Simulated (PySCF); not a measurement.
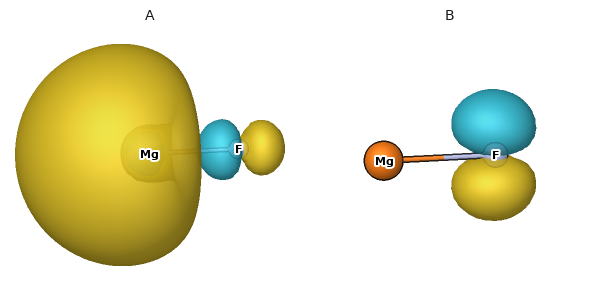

The picture shows: MgF (doublet). Two frontier α-spin orbitals, each drawn at the value that holds 80 % of its norm (yellow and cyan are the two phases), in no order; of a degenerate pair one member is drawn.

Computed with PySCF, PBE0/def2-TZVP, non-relativistic Hamiltonian with scalar-relativistic core potentials where named, at a bond length of 1.767 Å.

**Name the orbitals and rank them from lowest to highest energy.**

Orbital B: π, occupied in this spin, −9.52 eV; mainly on F (95 %).
Orbital A: σ, occupied in this spin, −5.77 eV; almost wholly on Mg.
